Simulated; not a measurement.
Input

```
crystal:
  periodic: [false, false, false]
  atoms:
    - { symbol: B, position_ang: [0.0, 0.0, 0.0] }
    - { symbol: F, position_ang: [0.0, 0.0, 1.67] }
    - { symbol: O, position_ang: [1.2211, 0.0, -0.705] }
    - { symbol: H, position_ang: [1.5209, -0.9519, -0.8599] }
    - { symbol: O, position_ang: [-1.2211, 0.0, -0.705] }
    - { symbol: H, position_ang: [-1.7308, -0.8467, -0.4965] }
    - { symbol: O, position_ang: [0.0766, 1.621, 0.5392] }
    - { symbol: Al, position_ang: [0.7098, 2.1426, 2.1189] }
    - { symbol: H, position_ang: [1.2046, 1.0815, 3.1499] }
    - { symbol: H, position_ang: [0.7698, 3.6608, 2.4724] }
    - { symbol: H, position_ang: [0.0485, 1.0264, 1.5024] }
basis:
  gaussian: { orbitals: def2-SVP }
hamiltonian:
  xc: pbe0
  dispersion: d4
relax:
  f_tol: 0.15
  max_steps: 25
  restrain:
    - { distance: [0, 6], at: 2.61, k: 30.0 }
    - { distance: [10, 1], at: 2.12, k: 30.0 }
    - { distance: [0, 1], at: 1.32, k: 30.0 }
    - { distance: [10, 6], at: 1.01, k: 30.0 }
output:
  orbitals: {}
```

Command:

```sh
dft run input.yaml --threads 4 --pin off --max-ram 5120MiB --backend cpu --events-out ev --progress --plain --runs-dir out
```

The fields are those of the run's last geometry, not of the input's.

Not at a stationary point (largest force 1.2 eV/Å).

Level of theory: RKS PBE0-D4/def2-SVP.

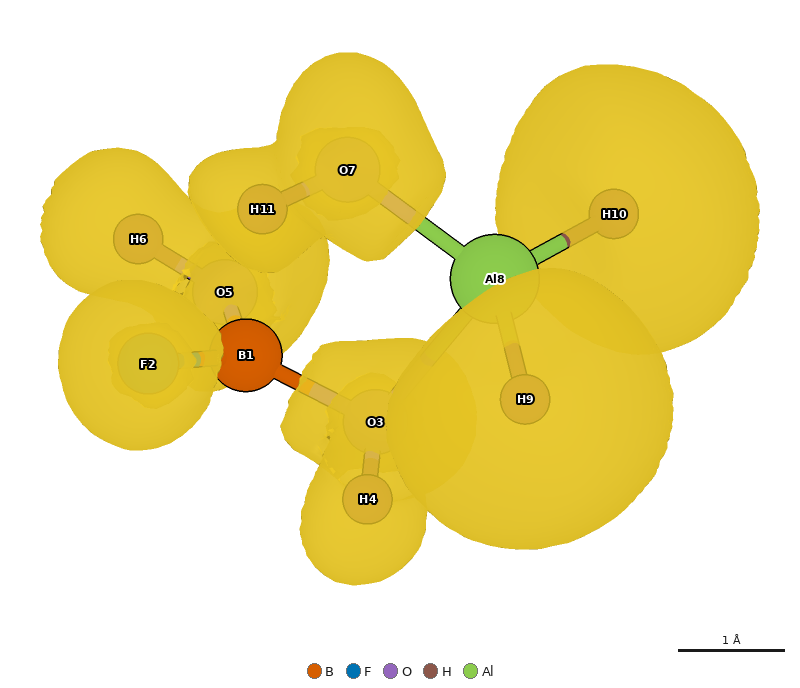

AlBFH$_{5}$O$_{3}$. Isosurface of the ELF at 0.75 (yellow), seen at a tilt. Only the valence region is drawn (cores and ρ < 0.01 e/Å³ removed).

> Where are the electrons localised?

The ELF exceeds this value in two regions around hydrogen nuclei, one region on F in which the atom's valence shell and bonds are merged and three joined regions spread over several atoms (H, O), in which their bonds and any lone pairs are merged.

Values along some short contacts:
B–F (1.33 Å): the ELF peaks at about 0.85 between the atoms; a shared but strongly polarised pair. B–O (1.33 Å): the ELF peaks at about 0.90 between the atoms: a short, strongly polar bond.

The PBE0-D4/def2-SVP relaxation behind this (11 atoms in its input) took 43 s on 4 threads of Arm Neoverse V2, with a peak memory of 0.26 GiB. The host was shared, so the time is rough. The program was a development build.
